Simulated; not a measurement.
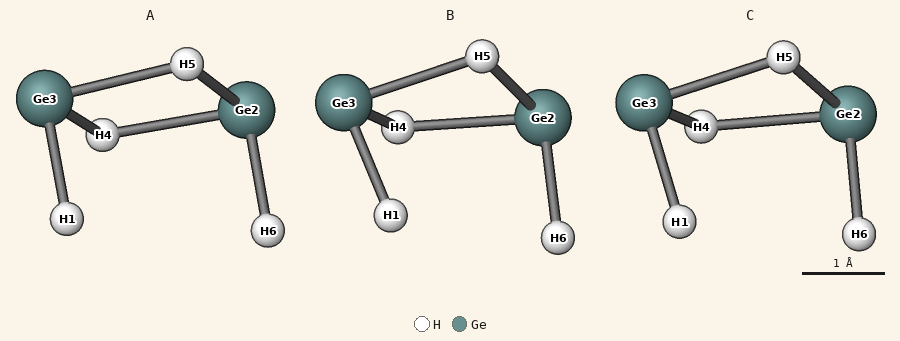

3 geometries from one relaxation of Ge$_{2}$H$_{4}$, in shuffled order. Style: ball-and-stick. Shown at a tilt.

The run was meant to prepare an end point of a later path (reaction) calculation, from a guessed geometry; whether the relaxed structure still is that end point isn't judged here.

Method: UKS BLYP-D4/def2-SVPD. Set-up: collinear spin; force threshold 0.03 eV/Å; at most 50 steps.

Order the frames from highest to lowest energy.

Answer. B, C, A. They are steps 0, 1, 3, at +0.144 eV, +0.037 eV relative to the last. After 3 geometry steps the energy has fallen by 0.144 eV. The largest force component goes from 0.79 to 0.023 eV/Å. H1 moves most after the best rigid fit: 0.35 Å. Largest moves by element: H 0.35 Å, Ge 0.13 Å. Some distances before and after: H1–Ge3 1.537 → 1.609 Å, Ge3–H4 1.781 → 1.789 Å. Bond angles that change, for instance: H1–Ge3–H4 86.0° → 92.0°, H4–Ge2–H6 95.9° → 91.8°, Ge2–H5–Ge3 103.7° → 106.1°.

The BLYP-D4/def2-SVPD relaxation behind this (6 atoms in its input) took 12 s on 4 threads of Arm Neoverse N1, with a peak memory of 0.19 GiB. The host was shared, so the time is rough. The program was a development build.
